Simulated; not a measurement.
# Bands of 1T-ZnBr₂ 6 layers along high-symmetry lines in an electric field

1T-ZnBr₂ 6 layers, with a = 3.744 Å in the plane. Computed with PBE (a plane-wave cutoff of 420 eV and 18 × 18 × 1 k-points). The field stands at right angles to the layer. Each panel has its zero at its own valence-band top.

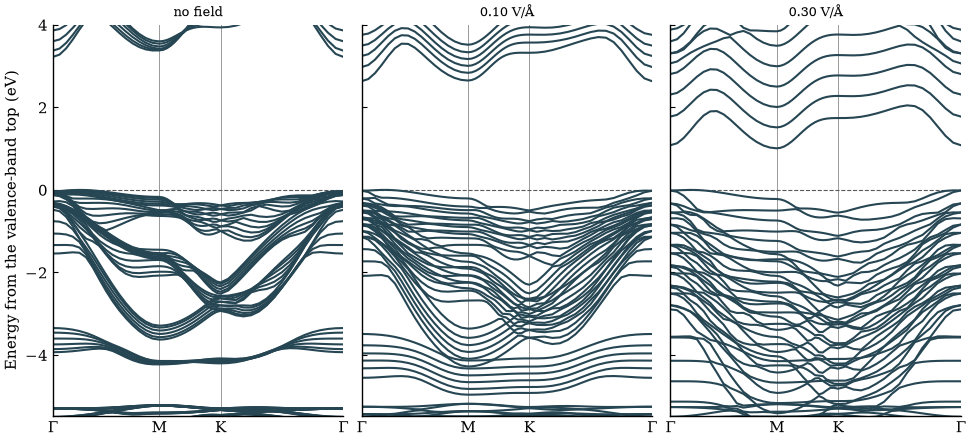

| field | gap on the path (eV) | smallest vertical gap (eV) | valence top | conduction bottom |
| --- | --- | --- | --- | --- |
| no field | 3.22 | 3.26 | between Γ and M (about 25 % of the way from Γ) | Γ |
| 0.10 V/Å | 2.63 | 2.65 | between Γ and M (about 19 % of the way from Γ) | Γ |
| 0.30 V/Å | 1.01 | 1.10 | between Γ and M (about 19 % of the way from Γ) | M |

The gap on this path is largest with no field, 3.22 eV, and smallest with 0.30 V/Å, 1.01 eV. PBE as a rule gives too small a gap, so the measured one is probably larger. Spin–orbit coupling isn't included.

Wall times of the underlying runs (PBE-D3(BJ), ZnBr2, 18 atoms, k-mesh 18×18×1, cutoff 420 eV), all on 4 threads of Arm Neoverse V1, shared host:

| run | runs | wall time |
| --- | --- | --- |
| SCF, bands and DOS | 1 | 3.5 min |
| SCF and bands | 2 | 3.6 to 3.7 min each |
